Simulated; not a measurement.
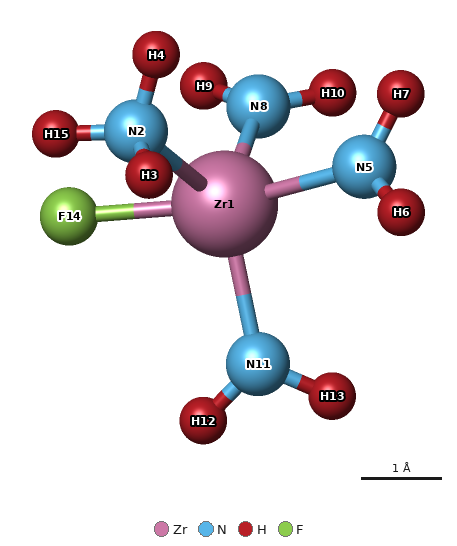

*The structure as given in the input (ball-and-stick view, seen at an oblique angle; atoms are numbered from 1 in the order of the input). Sticks mark near contacts.*

# Run report: ZrN4H9F, molecular dynamics (part 1 of 3)

The run: molecular dynamics of ZrN4H9F. Method and program: RKS PBE/def2-SVP.

It belongs to a series of runs on one base structure; here: dynamics from the highest image of the converged band. Figures and captions count atoms from 1; the log counts them from 0 in places.

Input file:
```yaml
crystal:
  periodic: [false, false, false]
  atoms:
    - { symbol: Zr, position_ang: [-0.621302, 0.01279, 0.025227] }
    - { symbol: "N", position_ang: [-0.064114, -0.026487, 2.403483] }
    - { symbol: H, position_ang: [0.39912, -0.896655, 2.699125] }
    - { symbol: H, position_ang: [0.543942, 0.741879, 2.716628] }
    - { symbol: "N", position_ang: [1.463241, -0.037127, -0.244451] }
    - { symbol: H, position_ang: [2.065041, -0.870875, -0.248627] }
    - { symbol: H, position_ang: [2.094972, 0.774277, -0.220431] }
    - { symbol: "N", position_ang: [-0.870551, 1.822062, -0.938126] }
    - { symbol: H, position_ang: [-1.736166, 2.37453, -0.895259] }
    - { symbol: H, position_ang: [-0.333147, 2.141101, -1.752426] }
    - { symbol: "N", position_ang: [-0.952653, -1.752252, -0.993013] }
    - { symbol: H, position_ang: [-1.839945, -2.269949, -0.965357] }
    - { symbol: H, position_ang: [-0.427316, -2.068227, -1.816356] }
    - { symbol: F, position_ang: [-2.34412, 0.025367, 1.030908] }
    - { symbol: H, position_ang: [-0.958701, 0.040967, 2.911676] }
basis:
  gaussian: { orbitals: def2-SVP }
hamiltonian:
  xc: pbe
md:
  timestep: 0.5
  n_steps: 200
  ensemble: nve
  temperature: 300.0
  initial_velocities: maxwell_boltzmann
  seed: 5185
```

Command:
```bash
dft run input.yaml --threads 4 --pin off --max-ram 5120MiB --backend cpu --events-out ev --progress --plain --runs-dir out
```

Log:
```
Engine: dft, aarch64-unknown-linux-gnu
Functional definition: PBE
  parameter kappa = 0.804
  parameter beta = 0.06672455060314922
  exchange = pbe_x(kappa = kappa, mu = beta*pi^2/3)
  correlation = pbe_c(beta = beta)
1636 factors; their error is unknown
mean field evaluation 1: about -10061.7019 eV, gradient 1.3e2 eV
mean field evaluation 2: about -9868.6951 eV, gradient 2.8e2 eV
mean field evaluation 4: about -10092.2080 eV, gradient 2.4e1 eV
mean field evaluation 8: about -10093.6220 eV, gradient 3.9e-1 eV
mean field evaluation 16: about -10093.5567 eV, gradient 6.8e-4 eV
mean field -10093.55669378 eV, -370.9313668381 hartree, gradient 4.6e-5 eV, S^2 0.000000; 0 other end points of the search recorded, 0 dependent functions left out
the calculation of the forces begins
reference -10093.55679414 eV, -370.9313705262 hartree; 29, 29 occupied and 117, 117 virtual orbitals, 1636 factors
md step     0: t =     0.00 fs  T =   300.0 K  F+E_penalty+E_count = -10093.55669378 eV  E_kin = 0.504114 eV  conserved = -10093.05257979 eV  (32 SCF iters)
these checks for a lower state are left out or cut short: starts, cluster_reference, orbital_swaps, neighbouring_geometries, increment
1636 factors; their error is unknown
mean field -10093.53930669 eV, -370.9307278743 hartree, gradient 1.6e-5 eV, S^2 0.000000; 0 other end points of the search recorded, 0 dependent functions left out
the calculation of the forces begins
reference -10093.53940704 eV, -370.9307315620 hartree; 29, 29 occupied and 117, 117 virtual orbitals, 1636 factors
md step     1: t =     0.50 fs  T =   289.9 K  F+E_penalty+E_count = -10093.53930669 eV  E_kin = 0.487222 eV  conserved = -10093.05208445 eV  (32 SCF iters)
[... from here on the SCF iterations and repeated set-up lines of each step are left out, up to the last step ...]
md step     2: t =     1.00 fs  T =   264.0 K  F+E_penalty+E_count = -10093.49463025 eV  E_kin = 0.443675 eV  conserved = -10093.05095536 eV  (33 SCF iters)
md step     3: t =     1.50 fs  T =   232.3 K  F+E_penalty+E_count = -10093.44009144 eV  E_kin = 0.390433 eV  conserved = -10093.04965865 eV  (33 SCF iters)
md step     4: t =     2.00 fs  T =   206.6 K  F+E_penalty+E_count = -10093.39582068 eV  E_kin = 0.347105 eV  conserved = -10093.04871540 eV  (33 SCF iters)
md step     5: t =     2.50 fs  T =   195.2 K  F+E_penalty+E_count = -10093.37651795 eV  E_kin = 0.328031 eV  conserved = -10093.04848672 eV  (32 SCF iters)
md step     6: t =     3.00 fs  T =   200.4 K  F+E_penalty+E_count = -10093.38582746 eV  E_kin = 0.336820 eV  conserved = -10093.04900753 eV  (32 SCF iters)
md step     7: t =     3.50 fs  T =   217.6 K  F+E_penalty+E_count = -10093.41571019 eV  E_kin = 0.365710 eV  conserved = -10093.05000030 eV  (33 SCF iters)
md step     8: t =     4.00 fs  T =   237.8 K  F+E_penalty+E_count = -10093.45063884 eV  E_kin = 0.399585 eV  conserved = -10093.05105341 eV  (33 SCF iters)
md step     9: t =     4.50 fs  T =   251.3 K  F+E_penalty+E_count = -10093.47401276 eV  E_kin = 0.422207 eV  conserved = -10093.05180576 eV  (32 SCF iters)
md step    10: t =     5.00 fs  T =   251.1 K  F+E_penalty+E_count = -10093.47397448 eV  E_kin = 0.421949 eV  conserved = -10093.05202533 eV  (33 SCF iters)
md step    11: t =     5.50 fs  T =   235.4 K  F+E_penalty+E_count = -10093.44723726 eV  E_kin = 0.395622 eV  conserved = -10093.05161499 eV  (32 SCF iters)
md step    12: t =     6.00 fs  T =   208.3 K  F+E_penalty+E_count = -10093.40060113 eV  E_kin = 0.349958 eV  conserved = -10093.05064319 eV  (32 SCF iters)
md step    13: t =     6.50 fs  T =   178.7 K  F+E_penalty+E_count = -10093.34962534 eV  E_kin = 0.300208 eV  conserved = -10093.04941710 eV  (33 SCF iters)
md step    14: t =     7.00 fs  T =   157.7 K  F+E_penalty+E_count = -10093.31354025 eV  E_kin = 0.265064 eV  conserved = -10093.04847657 eV  (33 SCF iters)
md step    15: t =     7.50 fs  T =   153.8 K  F+E_penalty+E_count = -10093.30683454 eV  E_kin = 0.258477 eV  conserved = -10093.04835751 eV  (33 SCF iters)
md step    16: t =     8.00 fs  T =   167.8 K  F+E_penalty+E_count = -10093.33123551 eV  E_kin = 0.282029 eV  conserved = -10093.04920685 eV  (33 SCF iters)
md step    17: t =     8.50 fs  T =   192.2 K  F+E_penalty+E_count = -10093.37364554 eV  E_kin = 0.323031 eV  conserved = -10093.05061406 eV  (32 SCF iters)
md step    18: t =     9.00 fs  T =   214.5 K  F+E_penalty+E_count = -10093.41236129 eV  E_kin = 0.360491 eV  conserved = -10093.05187064 eV  (32 SCF iters)
md step    19: t =     9.50 fs  T =   223.4 K  F+E_penalty+E_count = -10093.42781783 eV  E_kin = 0.375410 eV  conserved = -10093.05240804 eV  (33 SCF iters)
md step    20: t =    10.00 fs  T =   213.9 K  F+E_penalty+E_count = -10093.41142093 eV  E_kin = 0.359372 eV  conserved = -10093.05204898 eV  (32 SCF iters)
md step    21: t =    10.50 fs  T =   188.9 K  F+E_penalty+E_count = -10093.36848153 eV  E_kin = 0.317475 eV  conserved = -10093.05100688 eV  (32 SCF iters)
md step    22: t =    11.00 fs  T =   157.9 K  F+E_penalty+E_count = -10093.31501782 eV  E_kin = 0.265265 eV  conserved = -10093.04975246 eV  (33 SCF iters)
md step    23: t =    11.50 fs  T =   131.9 K  F+E_penalty+E_count = -10093.27044316 eV  E_kin = 0.221623 eV  conserved = -10093.04881975 eV  (32 SCF iters)
md step    24: t =    12.00 fs  T =   119.4 K  F+E_penalty+E_count = -10093.24925885 eV  E_kin = 0.200683 eV  conserved = -10093.04857626 eV  (33 SCF iters)
md step    25: t =    12.50 fs  T =   122.8 K  F+E_penalty+E_count = -10093.25533274 eV  E_kin = 0.206277 eV  conserved = -10093.04905551 eV  (33 SCF iters)
md step    26: t =    13.00 fs  T =   137.7 K  F+E_penalty+E_count = -10093.28128356 eV  E_kin = 0.231307 eV  conserved = -10093.04997661 eV  (33 SCF iters)
md step    27: t =    13.50 fs  T =   155.8 K  F+E_penalty+E_count = -10093.31270511 eV  E_kin = 0.261771 eV  conserved = -10093.05093449 eV  (32 SCF iters)
md step    28: t =    14.00 fs  T =   168.3 K  F+E_penalty+E_count = -10093.33444595 eV  E_kin = 0.282847 eV  conserved = -10093.05159871 eV  (32 SCF iters)
md step    29: t =    14.50 fs  T =   169.1 K  F+E_penalty+E_count = -10093.33594436 eV  E_kin = 0.284156 eV  conserved = -10093.05178886 eV  (33 SCF iters)
md step    30: t =    15.00 fs  T =   156.4 K  F+E_penalty+E_count = -10093.31427263 eV  E_kin = 0.262816 eV  conserved = -10093.05145712 eV  (33 SCF iters)
md step    31: t =    15.50 fs  T =   133.5 K  F+E_penalty+E_count = -10093.27495971 eV  E_kin = 0.224289 eV  conserved = -10093.05067045 eV  (32 SCF iters)
md step    32: t =    16.00 fs  T =   107.8 K  F+E_penalty+E_count = -10093.23077297 eV  E_kin = 0.181130 eV  conserved = -10093.04964316 eV  (32 SCF iters)
md step    33: t =    16.50 fs  T =    88.9 K  F+E_penalty+E_count = -10093.19807148 eV  E_kin = 0.149309 eV  conserved = -10093.04876199 eV  (32 SCF iters)
md step    34: t =    17.00 fs  T =    84.6 K  F+E_penalty+E_count = -10093.19061266 eV  E_kin = 0.142132 eV  conserved = -10093.04848024 eV  (33 SCF iters)
md step    35: t =    17.50 fs  T =    97.4 K  F+E_penalty+E_count = -10093.21264736 eV  E_kin = 0.163604 eV  conserved = -10093.04904330 eV  (32 SCF iters)
md step    36: t =    18.00 fs  T =   122.1 K  F+E_penalty+E_count = -10093.25539645 eV  E_kin = 0.205152 eV  conserved = -10093.05024416 eV  (32 SCF iters)
md step    37: t =    18.50 fs  T =   148.1 K  F+E_penalty+E_count = -10093.30033132 eV  E_kin = 0.248842 eV  conserved = -10093.05148930 eV  (33 SCF iters)
md step    38: t =    19.00 fs  T =   164.3 K  F+E_penalty+E_count = -10093.32818839 eV  E_kin = 0.276027 eV  conserved = -10093.05216159 eV  (31 SCF iters)
md step    39: t =    19.50 fs  T =   164.5 K  F+E_penalty+E_count = -10093.32839332 eV  E_kin = 0.276424 eV  conserved = -10093.05196884 eV  (32 SCF iters)
md step    40: t =    20.00 fs  T =   150.3 K  F+E_penalty+E_count = -10093.30364884 eV  E_kin = 0.252596 eV  conserved = -10093.05105257 eV  (33 SCF iters)
md step    41: t =    20.50 fs  T =   129.7 K  F+E_penalty+E_count = -10093.26786564 eV  E_kin = 0.217988 eV  conserved = -10093.04987798 eV  (32 SCF iters)
md step    42: t =    21.00 fs  T =   113.1 K  F+E_penalty+E_count = -10093.23904207 eV  E_kin = 0.190045 eV  conserved = -10093.04899724 eV  (32 SCF iters)
md step    43: t =    21.50 fs  T =   108.3 K  F+E_penalty+E_count = -10093.23075407 eV  E_kin = 0.181973 eV  conserved = -10093.04878080 eV  (32 SCF iters)
md step    44: t =    22.00 fs  T =   117.3 K  F+E_penalty+E_count = -10093.24641436 eV  E_kin = 0.197172 eV  conserved = -10093.04924267 eV  (32 SCF iters)
md step    45: t =    22.50 fs  T =   136.2 K  F+E_penalty+E_count = -10093.27892703 eV  E_kin = 0.228843 eV  conserved = -10093.05008385 eV  (32 SCF iters)
md step    46: t =    23.00 fs  T =   157.2 K  F+E_penalty+E_count = -10093.31514177 eV  E_kin = 0.264233 eV  conserved = -10093.05090845 eV  (32 SCF iters)
md step    47: t =    23.50 fs  T =   172.9 K  F+E_penalty+E_count = -10093.34195325 eV  E_kin = 0.290524 eV  conserved = -10093.05142891 eV  (32 SCF iters)
md step    48: t =    24.00 fs  T =   178.2 K  F+E_penalty+E_count = -10093.35093304 eV  E_kin = 0.299399 eV  conserved = -10093.05153439 eV  (32 SCF iters)
md step    49: t =    24.50 fs  T =   172.0 K  F+E_penalty+E_count = -10093.34029597 eV  E_kin = 0.289048 eV  conserved = -10093.05124796 eV  (32 SCF iters)
md step    50: t =    25.00 fs  T =   157.1 K  F+E_penalty+E_count = -10093.31467478 eV  E_kin = 0.264009 eV  conserved = -10093.05066621 eV  (32 SCF iters)
md step    51: t =    25.50 fs  T =   139.0 K  F+E_penalty+E_count = -10093.28355333 eV  E_kin = 0.233615 eV  conserved = -10093.04993882 eV  (32 SCF iters)
md step    52: t =    26.00 fs  T =   124.6 K  F+E_penalty+E_count = -10093.25871564 eV  E_kin = 0.209432 eV  conserved = -10093.04928337 eV  (32 SCF iters)
md step    53: t =    26.50 fs  T =   120.0 K  F+E_penalty+E_count = -10093.25062757 eV  E_kin = 0.201652 eV  conserved = -10093.04897530 eV  (32 SCF iters)
md step    54: t =    27.00 fs  T =   127.9 K  F+E_penalty+E_count = -10093.26408918 eV  E_kin = 0.214848 eV  conserved = -10093.04924082 eV  (32 SCF iters)
md step    55: t =    27.50 fs  T =   145.7 K  F+E_penalty+E_count = -10093.29491551 eV  E_kin = 0.244855 eV  conserved = -10093.05006045 eV  (32 SCF iters)
md step    56: t =    28.00 fs  T =   166.3 K  F+E_penalty+E_count = -10093.33046041 eV  E_kin = 0.279388 eV  conserved = -10093.05107281 eV  (32 SCF iters)
md step    57: t =    28.50 fs  T =   180.6 K  F+E_penalty+E_count = -10093.35520173 eV  E_kin = 0.303454 eV  conserved = -10093.05174739 eV  (32 SCF iters)
md step    58: t =    29.00 fs  T =   182.7 K  F+E_penalty+E_count = -10093.35875982 eV  E_kin = 0.307039 eV  conserved = -10093.05172087 eV  (32 SCF iters)
md step    59: t =    29.50 fs  T =   172.8 K  F+E_penalty+E_count = -10093.34140432 eV  E_kin = 0.290385 eV  conserved = -10093.05101884 eV  (32 SCF iters)
md step    60: t =    30.00 fs  T =   156.9 K  F+E_penalty+E_count = -10093.31371285 eV  E_kin = 0.263690 eV  conserved = -10093.05002326 eV  (32 SCF iters)
md step    61: t =    30.50 fs  T =   143.8 K  F+E_penalty+E_count = -10093.29079992 eV  E_kin = 0.241555 eV  conserved = -10093.04924487 eV  (34 SCF iters)
md step    62: t =    31.00 fs  T =   140.1 K  F+E_penalty+E_count = -10093.28454349 eV  E_kin = 0.235502 eV  conserved = -10093.04904192 eV  (32 SCF iters)
md step    63: t =    31.50 fs  T =   148.0 K  F+E_penalty+E_count = -10093.29808461 eV  E_kin = 0.248643 eV  conserved = -10093.04944161 eV  (32 SCF iters)
md step    64: t =    32.00 fs  T =   163.7 K  F+E_penalty+E_count = -10093.32530622 eV  E_kin = 0.275134 eV  conserved = -10093.05017268 eV  (32 SCF iters)
md step    65: t =    32.50 fs  T =   180.9 K  F+E_penalty+E_count = -10093.35485844 eV  E_kin = 0.303991 eV  conserved = -10093.05086734 eV  (32 SCF iters)
md step    66: t =    33.00 fs  T =   193.1 K  F+E_penalty+E_count = -10093.37577583 eV  E_kin = 0.324510 eV  conserved = -10093.05126599 eV  (32 SCF iters)
md step    67: t =    33.50 fs  T =   196.6 K  F+E_penalty+E_count = -10093.38161102 eV  E_kin = 0.330318 eV  conserved = -10093.05129281 eV  (32 SCF iters)
md step    68: t =    34.00 fs  T =   190.9 K  F+E_penalty+E_count = -10093.37180864 eV  E_kin = 0.320795 eV  conserved = -10093.05101318 eV  (32 SCF iters)
md step    69: t =    34.50 fs  T =   178.7 K  F+E_penalty+E_count = -10093.35082691 eV  E_kin = 0.300273 eV  conserved = -10093.05055370 eV  (32 SCF iters)
md step    70: t =    35.00 fs  T =   164.3 K  F+E_penalty+E_count = -10093.32616009 eV  E_kin = 0.276111 eV  conserved = -10093.05004872 eV  (32 SCF iters)
md step    71: t =    35.50 fs  T =   152.6 K  F+E_penalty+E_count = -10093.30610914 eV  E_kin = 0.256481 eV  conserved = -10093.04962818 eV  (32 SCF iters)
md step    72: t =    36.00 fs  T =   147.7 K  F+E_penalty+E_count = -10093.29755691 eV  E_kin = 0.248125 eV  conserved = -10093.04943142 eV  (32 SCF iters)
md step    73: t =    36.50 fs  T =   151.2 K  F+E_penalty+E_count = -10093.30366638 eV  E_kin = 0.254073 eV  conserved = -10093.04959360 eV  (32 SCF iters)
md step    74: t =    37.00 fs  T =   161.7 K  F+E_penalty+E_count = -10093.32184649 eV  E_kin = 0.271695 eV  conserved = -10093.05015153 eV  (32 SCF iters)
md step    75: t =    37.50 fs  T =   174.1 K  F+E_penalty+E_count = -10093.34341511 eV  E_kin = 0.292495 eV  conserved = -10093.05091961 eV  (32 SCF iters)
md step    76: t =    38.00 fs  T =   181.6 K  F+E_penalty+E_count = -10093.35661941 eV  E_kin = 0.305111 eV  conserved = -10093.05150870 eV  (32 SCF iters)
md step    77: t =    38.50 fs  T =   179.1 K  F+E_penalty+E_count = -10093.35255300 eV  E_kin = 0.300997 eV  conserved = -10093.05155606 eV  (33 SCF iters)
md step    78: t =    39.00 fs  T =   166.4 K  F+E_penalty+E_count = -10093.33055489 eV  E_kin = 0.279565 eV  conserved = -10093.05099029 eV  (32 SCF iters)
md step    79: t =    39.50 fs  T =   148.3 K  F+E_penalty+E_count = -10093.29923776 eV  E_kin = 0.249139 eV  conserved = -10093.05009878 eV  (33 SCF iters)
md step    80: t =    40.00 fs  T =   132.6 K  F+E_penalty+E_count = -10093.27213528 eV  E_kin = 0.222781 eV  conserved = -10093.04935462 eV  (32 SCF iters)
md step    81: t =    40.50 fs  T =   125.8 K  F+E_penalty+E_count = -10093.26054395 eV  E_kin = 0.211413 eV  conserved = -10093.04913068 eV  (33 SCF iters)
md step    82: t =    41.00 fs  T =   129.9 K  F+E_penalty+E_count = -10093.26784717 eV  E_kin = 0.218358 eV  conserved = -10093.04948909 eV  (33 SCF iters)
md step    83: t =    41.50 fs  T =   141.8 K  F+E_penalty+E_count = -10093.28849212 eV  E_kin = 0.238312 eV  conserved = -10093.05018056 eV  (35 SCF iters)
md step    84: t =    42.00 fs  T =   155.2 K  F+E_penalty+E_count = -10093.31168092 eV  E_kin = 0.260846 eV  conserved = -10093.05083457 eV  (33 SCF iters)
md step    85: t =    42.50 fs  T =   164.1 K  F+E_penalty+E_count = -10093.32700847 eV  E_kin = 0.275831 eV  conserved = -10093.05117795 eV  (32 SCF iters)
md step    86: t =    43.00 fs  T =   165.2 K  F+E_penalty+E_count = -10093.32877249 eV  E_kin = 0.277638 eV  conserved = -10093.05113459 eV  (32 SCF iters)
md step    87: t =    43.50 fs  T =   158.6 K  F+E_penalty+E_count = -10093.31733280 eV  E_kin = 0.266537 eV  conserved = -10093.05079613 eV  (33 SCF iters)
md step    88: t =    44.00 fs  T =   147.3 K  F+E_penalty+E_count = -10093.29783671 eV  E_kin = 0.247502 eV  conserved = -10093.05033499 eV  (33 SCF iters)
md step    89: t =    44.50 fs  T =   135.5 K  F+E_penalty+E_count = -10093.27757837 eV  E_kin = 0.227656 eV  conserved = -10093.04992256 eV  (33 SCF iters)
```

A run of the PBE/def2-SVP dynamics calculation behind this (15 atoms in its input) took 6.4 min of wall time on 4 threads of Arm Neoverse V2, with a peak memory of 0.21 GiB. The host was shared, so the time is rough. The program was a development build.
